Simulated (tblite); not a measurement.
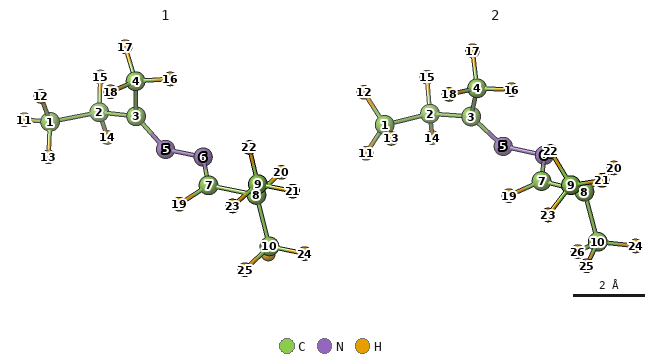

Two geometries of C8H16N2, drawn at one scale. One is the start of a relaxation, the other its converged end. The picture is a ball-and-stick view, seen from a free direction.

Method: GFN2-xTB geometry optimisation, gas phase (tblite 0.8.0). 

### Which one is relaxed?

Structure 1 is the relaxed one. H11 moves most after the best rigid fit: 1.15 Å. Largest moves by element: H 1.15 Å, C 0.48 Å, N 0.45 Å. Near-neighbour distances that change, for instance: N5–N6 1.376 → 1.298 Å, C4–H17 1.132 → 1.088 Å, C3–C4 1.463 → 1.504 Å, C10–H24 1.120 → 1.088 Å. Among the angles between lasting bonds that change: N5–N6–C7 116.9° → 128.0°, C3–C4–H16 116.9° → 109.8°, H21–C9–H23 115.0° → 108.4°. Groups turn about C1–C2 by about 55°, C8–C10 by about 45°, N5–N6 by about 20°. After 139 geometry steps the energy has fallen by 91.6 kJ/mol.
